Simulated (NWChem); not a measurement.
# Run report: CH₅FOSn, single-point calculation (part 1 of 3)

The run: single-point calculation of CH₅FOSn, SMILES FC[O][SnH3]. Method and program: CCSD(T)/def2-SVP, RHF, core potentials def2-SVP (NWChem 7.3.0).

The geometry comes from this level: PBE0-D4/def2-TZVP.

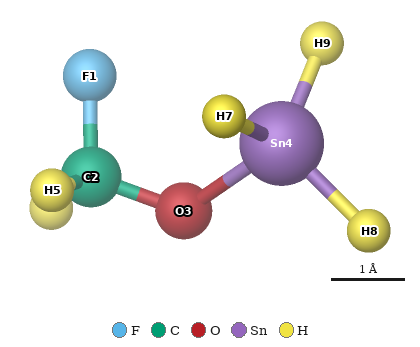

Fig. 1: The structure as given in the input (ball-and-stick view, seen at a tilt; atoms are numbered from 1 in the order of the input). Sticks mark near contacts.

## The input
```
start m1
title "CH5FOSn"
memory total 2200 mb

geometry units angstroms noautosym nocenter noautoz
 load format xyz m1.xyz
end

basis spherical bse
 * library def2-SVP
end

ecp bse
 Sn library def2-SVP
end

scf
 thresh 1e-08
 maxiter 80
 print medium
end

ccsd
 freeze core 7
 maxiter 60
end

task ccsd(t) energy
```

## File m1.xyz
```
9
CH5FOSn
F     -0.596800     1.754200     0.031500
C     -1.291500     0.566100     0.277800
O     -0.736000    -0.463400    -0.405000
Sn     1.239300    -0.701500    -0.319700
H     -1.258800     0.434000     1.369300
H     -2.319100     0.724600    -0.066100
H      1.690100    -0.390300     1.294800
H      1.407800    -2.333100    -0.765300
H      1.953500     0.363100    -1.434400
```

Launch command:
```bash
nwchem m1.nw > m1.out
```

## Output
```
Northwest Computational Chemistry Package (NWChem) 7.3.0
             --------------------------------------------------------

           Job information
           ---------------

    nwchem branch   = 7.3.0
    use scalapack   = T
    input           = m1.nw
    prefix          = m1.
    data base       = ./m1.db
    status          = startup
    nproc           =        1

           Memory information
           ------------------

    heap     =     72089594 doubles =      550.0 Mbytes
    stack    =     72089599 doubles =      550.0 Mbytes
    global   =    144179200 doubles =     1100.0 Mbytes (distinct from heap & stack)
    total    =    288358393 doubles =     2200.0 Mbytes
    verify   = yes
    hardfail = no

           Directory information
           ---------------------

  0 permanent = .
  0 scratch   = .

                                NWChem Input Module
                                -------------------

                                      CH5FOSn
                                      -------

 Scaling coordinates for geometry "geometry" by  1.889725989
 (inverse scale =  0.529177249)

                             Geometry "geometry" -> ""
                             -------------------------

 Output coordinates in angstroms (scale by  1.889725989 to convert to a.u.)

  No.       Tag          Charge          X              Y              Z
 ---- ---------------- ---------- -------------- -------------- --------------
    1 F                    9.0000    -0.59680000     1.75420000     0.03150000
    2 C                    6.0000    -1.29150000     0.56610000     0.27780000
    3 O                    8.0000    -0.73600000    -0.46340000    -0.40500000
    4 Sn                  50.0000     1.23930000    -0.70150000    -0.31970000
    5 H                    1.0000    -1.25880000     0.43400000     1.36930000
    6 H                    1.0000    -2.31910000     0.72460000    -0.06610000
    7 H                    1.0000     1.69010000    -0.39030000     1.29480000
    8 H                    1.0000     1.40780000    -2.33310000    -0.76530000
    9 H                    1.0000     1.95350000     0.36310000    -1.43440000

      Atomic Mass
      -----------

      F                 18.998400
      C                 12.000000
      O                 15.994910
      Sn               117.901800
      H                  1.007825

 Effective nuclear repulsion energy (a.u.)     383.2560481995

            Nuclear Dipole moment (a.u.)
            ----------------------------
        X                 Y               Z
 ---------------- ---------------- ----------------
    83.9610925904   -39.3053556995   -31.8917716737

            XYZ format geometry
            -------------------
     9
 geometry
 F                    -0.59680000     1.75420000     0.03150000
 C                    -1.29150000     0.56610000     0.27780000
 O                    -0.73600000    -0.46340000    -0.40500000
 Sn                    1.23930000    -0.70150000    -0.31970000
 H                    -1.25880000     0.43400000     1.36930000
 H                    -2.31910000     0.72460000    -0.06610000
 H                     1.69010000    -0.39030000     1.29480000
 H                     1.40780000    -2.33310000    -0.76530000
 H                     1.95350000     0.36310000    -1.43440000

 ==============================================================================
                                internuclear distances
 ------------------------------------------------------------------------------
       center one      |      center two      | atomic units |  angstroms
 ------------------------------------------------------------------------------
    2 C                |   1 F                |     2.64214  |     1.39816
    3 O                |   2 C                |     2.55963  |     1.35450
    4 Sn               |   3 O                |     3.76325  |     1.99143
    5 H                |   2 C                |     2.07861  |     1.09995
    6 H                |   2 C                |     2.06953  |     1.09515
    7 H                |   4 Sn               |     3.22179  |     1.70490
    8 H                |   4 Sn               |     3.21202  |     1.69973
    9 H                |   4 Sn               |     3.21032  |     1.69883
 ------------------------------------------------------------------------------
                         number of included internuclear distances:          8
 ==============================================================================

 ==============================================================================
                                 internuclear angles
 ------------------------------------------------------------------------------
        center 1       |       center 2       |       center 3       |  degrees
 ------------------------------------------------------------------------------
    1 F                |   2 C                |   3 O                |   110.69
    1 F                |   2 C                |   5 H                |   105.19
    1 F                |   2 C                |   6 H                |   106.73
    3 O                |   2 C                |   5 H                |   113.38
    3 O                |   2 C                |   6 H                |   109.67
    5 H                |   2 C                |   6 H                |   110.91
    2 C                |   3 O                |   4 Sn               |   118.43
    3 O                |   4 Sn               |   7 H                |   106.32
    3 O                |   4 Sn               |   8 H                |   101.65
    3 O                |   4 Sn               |   9 H                |   108.30
    7 H                |   4 Sn               |   8 H                |   113.41
    7 H                |   4 Sn               |   9 H                |   113.32
    8 H                |   4 Sn               |   9 H                |   112.82
 ------------------------------------------------------------------------------
                            number of included internuclear angles:         13
 ==============================================================================

 Summary of "ao basis" -> "" (spherical)
 ------------------------------------------------------------------------------
       Tag                 Description            Shells   Functions and Types
 ---------------- ------------------------------  ------  ---------------------
 *                          def2-SVP                  on all atoms

                 ECP       "ecp basis" -> "" (cartesian)
                -----
  [basis functions not shown]

                      Basis "ao basis" -> "ao basis" (spherical)
                      -----
  [basis functions not shown]

 Summary of "ao basis" -> "ao basis" (spherical)
 ------------------------------------------------------------------------------
       Tag                 Description            Shells   Functions and Types
 ---------------- ------------------------------  ------  ---------------------
 F                          def2-SVP                 6       14   3s2p1d
 C                          def2-SVP                 6       14   3s2p1d
 O                          def2-SVP                 6       14   3s2p1d
 Sn                         def2-SVP                10       26   4s4p2d
 H                          def2-SVP                 3        5   2s1p

                                 NWChem SCF Module
                                 -----------------

                                      CH5FOSn

  ao basis        = "ao basis"
  functions       =    93
  atoms           =     9
  closed shells   =    25
  open shells     =     0
  charge          =   0.00
  wavefunction    = RHF
  input vectors   = atomic
  output vectors  = ./m1.movecs
  use symmetry    = F
  symmetry adapt  = F

 Summary of "ao basis" -> "ao basis" (spherical)
 ------------------------------------------------------------------------------
       Tag                 Description            Shells   Functions and Types
 ---------------- ------------------------------  ------  ---------------------
 F                          def2-SVP                 6       14   3s2p1d
 C                          def2-SVP                 6       14   3s2p1d
 O                          def2-SVP                 6       14   3s2p1d
 Sn                         def2-SVP                10       26   4s4p2d
 H                          def2-SVP                 3        5   2s1p

 Forming initial guess at       0.1s

      Superposition of Atomic Density Guess
      -------------------------------------

 Sum of atomic energies:        -463.20061381

      Non-variational initial energy
      ------------------------------

 Total energy =    -428.587671
 1-e energy   =   -1099.701831
 2-e energy   =     455.905732
 HOMO         =      -0.348526
 LUMO         =       0.026495

 Starting SCF solution at       0.8s

 ----------------------------------------------
         Quadratically convergent ROHF

 Convergence threshold     :          1.000E-08
 Maximum no. of iterations :           80
 Final Fock-matrix accuracy:          1.000E-10
 ----------------------------------------------

              iter       energy          gnorm     gmax       time
             ----- ------------------- --------- --------- --------
                 1     -428.1469806287  1.21D+00  1.85D-01      2.1
                 2     -428.2244720565  3.20D-01  7.91D-02      4.6
                 3     -428.2337965647  2.02D-02  4.74D-03      8.0
                 4     -428.2338440016  2.64D-04  6.32D-05     13.4
                 5     -428.2338440096  5.96D-08  1.14D-08     22.4
                 6     -428.2338440096  7.30D-10  1.51D-10     27.6

       Final RHF  results
       ------------------

         Total SCF energy =   -428.233844009565
      One-electron energy =  -1101.712040538480
      Two-electron energy =    458.269769331399
 Nuclear repulsion energy =    215.208427197516

        Time for solution =     26.8s

             Final eigenvalues
             -----------------

              1
    1  -26.2653
    2  -20.5413
    3  -11.3602
    4   -5.8887
    5   -4.0801
    6   -4.0775
    7   -4.0770
    8   -1.5643
    9   -1.3774
   10   -1.3471
   11   -1.3465
   12   -1.3412
   13   -1.3407
   14   -1.2979
   15   -0.8968
   16   -0.7324
   17   -0.7073
   18   -0.6974
   19   -0.6452
   20   -0.5793
   21   -0.5643
   22   -0.4988
   23   -0.4703
   24   -0.4546
   25   -0.4349
   26    0.0997
   27    0.1546
   28    0.1636
   29    0.1677
   30    0.2124
   31    0.2588
   32    0.2983
   33    0.3275
   34    0.3470
   35    0.3507

                       ROHF Final Molecular Orbital Analysis
                       -------------------------------------

 Vector    9  Occ=2.000000D+00  E=-1.377443D+00
              MO Center=  5.8D-01, -5.4D-01, -3.0D-01, r^2= 1.4D+00
   Bfn.  Coefficient  Atom+Function         Bfn.  Coefficient  Atom+Function
  ----- ------------  ---------------      ----- ------------  ---------------
    63      0.645273  4 Sn d  2              61     -0.389653  4 Sn d  0
    30      0.297778  3 O  s                 31      0.220540  3 O  s
    59     -0.203893  4 Sn d -2              29      0.154029  3 O  s

 Vector   10  Occ=2.000000D+00  E=-1.347094D+00
              MO Center=  1.2D+00, -7.1D-01, -3.2D-01, r^2= 4.0D-01
   Bfn.  Coefficient  Atom+Function         Bfn.  Coefficient  Atom+Function
  ----- ------------  ---------------      ----- ------------  ---------------
    61      0.551603  4 Sn d  0              59      0.471822  4 Sn d -2
    63      0.471037  4 Sn d  2              62     -0.400315  4 Sn d  1
    60     -0.197941  4 Sn d -1

 Vector   11  Occ=2.000000D+00  E=-1.346512D+00
              MO Center=  1.2D+00, -7.0D-01, -3.2D-01, r^2= 4.0D-01
   Bfn.  Coefficient  Atom+Function         Bfn.  Coefficient  Atom+Function
  ----- ------------  ---------------      ----- ------------  ---------------
    62      0.707959  4 Sn d  1              59      0.463016  4 Sn d -2
    60     -0.457423  4 Sn d -1

 Vector   12  Occ=2.000000D+00  E=-1.341168D+00
              MO Center=  1.2D+00, -7.0D-01, -3.2D-01, r^2= 3.9D-01
   Bfn.  Coefficient  Atom+Function         Bfn.  Coefficient  Atom+Function
  ----- ------------  ---------------      ----- ------------  ---------------
    60      0.794765  4 Sn d -1              62      0.423847  4 Sn d  1
    61      0.254991  4 Sn d  0              63      0.223949  4 Sn d  2
    59      0.170251  4 Sn d -2

 Vector   13  Occ=2.000000D+00  E=-1.340707D+00
              MO Center=  1.2D+00, -7.0D-01, -3.2D-01, r^2= 3.9D-01
   Bfn.  Coefficient  Atom+Function         Bfn.  Coefficient  Atom+Function
  ----- ------------  ---------------      ----- ------------  ---------------
    59      0.649859  4 Sn d -2              61     -0.574342  4 Sn d  0
    62     -0.335167  4 Sn d  1              60      0.265196  4 Sn d -1

 Vector   14  Occ=2.000000D+00  E=-1.297867D+00
              MO Center= -1.3D-01, -3.5D-01, -2.7D-01, r^2= 1.7D+00
   Bfn.  Coefficient  Atom+Function         Bfn.  Coefficient  Atom+Function
  ----- ------------  ---------------      ----- ------------  ---------------
    63      0.477103  4 Sn d  2              30     -0.419955  3 O  s
    31     -0.319577  3 O  s                 61     -0.284483  4 Sn d  0
    29     -0.215149  3 O  s                 16     -0.171317  2 C  s
    59     -0.159075  4 Sn d -2

 Vector   15  Occ=2.000000D+00  E=-8.967549D-01
              MO Center= -1.1D+00,  6.4D-01,  1.8D-01, r^2= 1.9D+00
   Bfn.  Coefficient  Atom+Function         Bfn.  Coefficient  Atom+Function
  ----- ------------  ---------------      ----- ------------  ---------------
    16      0.439009  2 C  s                 15     -0.206821  2 C  s
    74      0.194529  6 H  s                 69      0.189116  5 H  s
    30     -0.188112  3 O  s                  5      0.180875  1 F  py
    31     -0.172685  3 O  s                  2     -0.152641  1 F  s
     4      0.151883  1 F  px

 Vector   16  Occ=2.000000D+00  E=-7.323813D-01
              MO Center= -5.0D-01,  5.0D-01,  3.1D-02, r^2= 2.9D+00
   Bfn.  Coefficient  Atom+Function         Bfn.  Coefficient  Atom+Function
  ----- ------------  ---------------      ----- ------------  ---------------
    45      0.312423  4 Sn s                  6     -0.275649  1 F  pz
    20      0.225512  2 C  pz                32      0.217996  3 O  px
     5      0.187128  1 F  py                 9      0.185313  1 F  pz
    18      0.156300  2 C  px

 Vector   17  Occ=2.000000D+00  E=-7.073307D-01
              MO Center= -8.0D-01,  1.1D+00,  1.7D-01, r^2= 1.6D+00
   Bfn.  Coefficient  Atom+Function         Bfn.  Coefficient  Atom+Function
  ----- ------------  ---------------      ----- ------------  ---------------
     5      0.416577  1 F  py                 8     -0.285155  1 F  py
     6      0.225806  1 F  pz                20     -0.206590  2 C  pz
    69     -0.165059  5 H  s                  9     -0.154842  1 F  pz
    19      0.151576  2 C  py

 Vector   18  Occ=2.000000D+00  E=-6.974053D-01
              MO Center= -4.5D-01,  4.9D-01, -1.4D-01, r^2= 3.1D+00
   Bfn.  Coefficient  Atom+Function         Bfn.  Coefficient  Atom+Function
  ----- ------------  ---------------      ----- ------------  ---------------
     4      0.378150  1 F  px                45      0.301065  4 Sn s
     7     -0.258312  1 F  px                18     -0.196499  2 C  px
    19      0.195233  2 C  py                33     -0.183107  3 O  py
    34     -0.156664  3 O  pz
```

Time and hardware: the NWChem run behind this (9 atoms in its input) took 5.5 min on one thread of Intel Xeon Platinum 8259CL (Skylake/Cascade Lake). The host was shared, so the time is rough.
